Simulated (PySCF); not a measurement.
## C₃H₇BF₂: one change and its effect

System: C₃H₇BF₂ (isopropyldifluoroborane), SMILES CC(C)B(F)F.
Method of the first run: GIAO PBE0/6-31G NMR shielding, non-relativistic, gas phase (PySCF 2.14.0).

The geometry comes from this level: PBE0-D3(BJ)/def2-SVP. Text and figures count atoms from 1; the logs count them from 0 in places.

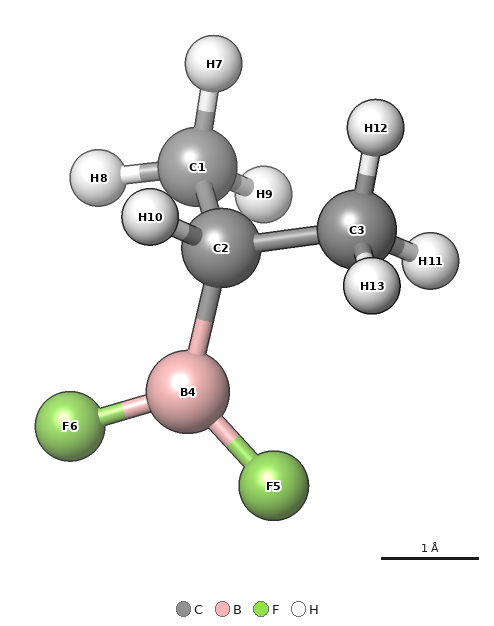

**Figure 1.** The input geometry (ball-and-stick view, seen at a tilt; atoms are numbered from 1 in the order of the input). Bond lengths as drawn: B–C 1.57 Å, B–F 1.32 Å, C–C 1.52 to 1.54 Å and C–H 1.10 to 1.11 Å.

## The input, the first run
```
{"job": {"kind": "nmr", "xc": "PBE0", "basis": "6-31G", "pop": true}, "charge": 0, "multiplicity": 1}
C     -1.010537    -0.919381     0.335489
C      0.038767    -0.065746    -0.391541
C      1.411644    -0.145040     0.266770
B     -0.501265     1.396969    -0.528229
F      0.095777     2.438557     0.025417
F     -1.612680     1.656829    -1.197318
H     -0.693351    -1.973145     0.385894
H     -1.986889    -0.884500    -0.170436
H     -1.156947    -0.573974     1.372245
H      0.111070    -0.449611    -1.427691
H      1.382289     0.242826     1.297426
H      1.770789    -1.185320     0.314678
H      2.163418     0.443679    -0.280540
```

The first line tells a small driver script what to run in PySCF; the rest is the geometry in Å.

Launched with:
```bash
OMP_NUM_THREADS=1 python <driver script> task.json out
```

Hardware: 1 CPU thread, shared host.

## Output (the first run)
```
coarse grid: 10856 points
cycle   1  E = -342.6757662442  dE =  5.538e-01  |g| = 6.831e-01  |ddm| = 3.069e+00
cycle   2  E = -342.6219606652  dE =  5.381e-02  |g| = 9.182e-01  |ddm| = 1.171e+00
cycle   3  E = -342.7669609261  dE = -1.450e-01  |g| = 5.687e-02  |ddm| = 6.489e-01
cycle   4  E = -342.7676591935  dE = -6.983e-04  |g| = 2.017e-02  |ddm| = 7.016e-02
cycle   5  E = -342.7677575476  dE = -9.835e-05  |g| = 1.077e-03  |ddm| = 2.083e-02
cycle   6  E = -342.7677577252  dE = -1.776e-07  |g| = 8.607e-04  |ddm| = 2.015e-03
final grid: 105648 points
cycle   7  E = -342.7452811992  dE = -1.890e-05  |g| = 6.205e-03  |ddm| = 1.850e-02
cycle   8  E = -342.7452779612  dE =  3.238e-06  |g| = 7.292e-03  |ddm| = 1.276e-02
cycle   9  E = -342.7452914611  dE = -1.350e-05  |g| = 6.025e-04  |ddm| = 6.785e-03
cycle  10  E = -342.7452915169  dE = -5.587e-08  |g| = 1.268e-04  |ddm| = 4.679e-04
cycle  11  E = -342.7452915197  dE = -2.769e-09  |g| = 3.705e-05  |ddm| = 1.359e-04
cycle  12  E = -342.7452915199  dE = -2.478e-10  |g| = 1.376e-05  |ddm| = 3.893e-05
converged SCF energy = -342.7452915199

GIAO shielding tensors (ppm)
atom      isotropic    diamagn.    paramagn.     s11        s22        s33       span
  0 C      181.431     245.794     -64.363    165.165    178.934    200.193     35.028
  1 C      185.152     246.157     -61.005    175.874    187.678    191.903     16.029
  2 C      181.769     245.800     -64.031    170.500    176.779    198.028     27.528
  3 B       84.480     196.704    -112.224     55.003     93.333    105.105     50.102
  4 F      244.394     471.847    -227.453     51.225    283.703    398.254    347.029
  5 F      247.430     471.133    -223.702     61.234    290.329    390.728    329.494
  6 H       31.383      29.808       1.575     27.136     29.260     37.754     10.619
  7 H       31.201      29.729       1.472     26.165     29.524     37.915     11.750
  8 H       31.657      29.946       1.712     27.793     29.552     37.627      9.834
  9 H       31.483      30.567       0.916     27.213     29.592     37.644     10.431
 10 H       31.472      29.979       1.492     27.954     29.350     37.111      9.157
 11 H       31.687      29.928       1.759     27.297     29.694     38.071     10.773
 12 H       31.371      29.724       1.647     26.782     29.059     38.272     11.490
```

The input of the second run differs as follows (lines with − go, lines with + come):
```diff
-"basis": "6-31G"
+"basis": "STO-3G"
```

Predict how the results change.

The total energy of the second run is 2809.7 kcal/mol higher, which measures the change of settings and not a stability. The HOMO goes from −8.91 to −5.85 eV. The LUMO goes from 0.34 to 4.17 eV. The dipole moment goes from 1.89 to 0.23 D. Of all shieldings, the largest change is that of F6, by +43.3 ppm. The SCF takes 11 iterations against 12. The basis functions go from 68 to 37.

## Output (the second run)
```
coarse grid: 10856 points
cycle   1  E = -338.2055566392  dE =  4.922e-01  |g| = 5.000e-01  |ddm| = 4.271e+00
cycle   2  E = -338.2077633952  dE = -2.207e-03  |g| = 5.562e-01  |ddm| = 1.358e+00
cycle   3  E = -338.3012180977  dE = -9.345e-02  |g| = 3.834e-02  |ddm| = 6.632e-01
cycle   4  E = -338.3016449326  dE = -4.268e-04  |g| = 1.084e-02  |ddm| = 6.426e-02
cycle   5  E = -338.3016802253  dE = -3.529e-05  |g| = 1.189e-03  |ddm| = 1.568e-02
cycle   6  E = -338.3016805900  dE = -3.647e-07  |g| = 6.305e-04  |ddm| = 2.440e-03
final grid: 105648 points
cycle   7  E = -338.2677023404  dE = -4.953e-06  |g| = 3.349e-03  |ddm| = 1.144e-02
cycle   8  E = -338.2677029117  dE = -5.712e-07  |g| = 3.091e-03  |ddm| = 8.395e-03
cycle   9  E = -338.2677058803  dE = -2.969e-06  |g| = 2.179e-04  |ddm| = 4.071e-03
cycle  10  E = -338.2677058954  dE = -1.508e-08  |g| = 2.799e-05  |ddm| = 3.049e-04
cycle  11  E = -338.2677058956  dE = -1.789e-10  |g| = 1.655e-05  |ddm| = 5.711e-05
converged SCF energy = -338.2677058956

GIAO shielding tensors (ppm)
atom      isotropic    diamagn.    paramagn.     s11        s22        s33       span
  0 C      212.901     244.521     -31.620    202.061    207.988    228.654     26.593
  1 C      216.695     243.467     -26.772    205.441    219.959    224.685     19.245
  2 C      213.967     244.276     -30.309    204.990    208.650    228.260     23.269
  3 B      106.699     204.958     -98.259     97.103    105.117    117.879     20.776
  4 F      286.407     453.478    -167.070     96.091    202.030    561.101    465.009
  5 F      290.726     453.021    -162.295    108.611    201.012    562.557    453.947
  6 H       31.821      30.638       1.183     26.674     29.123     39.666     12.992
  7 H       31.759      30.610       1.149     26.181     29.319     39.778     13.597
  8 H       32.206      31.347       0.859     27.586     29.637     39.396     11.810
  9 H       32.039      31.577       0.462     26.984     29.186     39.946     12.962
 10 H       31.837      31.263       0.574     27.645     28.912     38.955     11.310
 11 H       31.931      30.583       1.348     26.620     29.333     39.840     13.219
 12 H       31.783      30.366       1.417     26.866     28.663     39.820     12.954
```

## The two runs side by side

| quantity | the first run | the second run |
| --- | --- | --- |
| outcome | converged | converged |
| total energy (hartree) | −342.745292 | −338.267706 |
| HOMO (eV) | −8.91 | −5.85 |
| LUMO (eV) | 0.34 | 4.17 |
| dipole moment (D) | 1.89 | 0.23 |
| shielding of C1 (ppm) | 181.4 | 212.9 |
| shielding of C2 (ppm) | 185.2 | 216.7 |
| shielding of C3 (ppm) | 181.8 | 214.0 |
| shielding of B4 (ppm) | 84.5 | 106.7 |
| shielding of F5 (ppm) | 244.4 | 286.4 |
| shielding of F6 (ppm) | 247.4 | 290.7 |
| shielding of H8 (ppm) | 31.2 | 31.8 |
| SCF iterations | 12 | 11 |
| basis functions | 68 | 37 |
| wall time (shared host) | 5.3 s | 2.7 s |

Hardware for the timed runs behind this: one thread of Arm Neoverse V2. The machines were shared with other jobs.
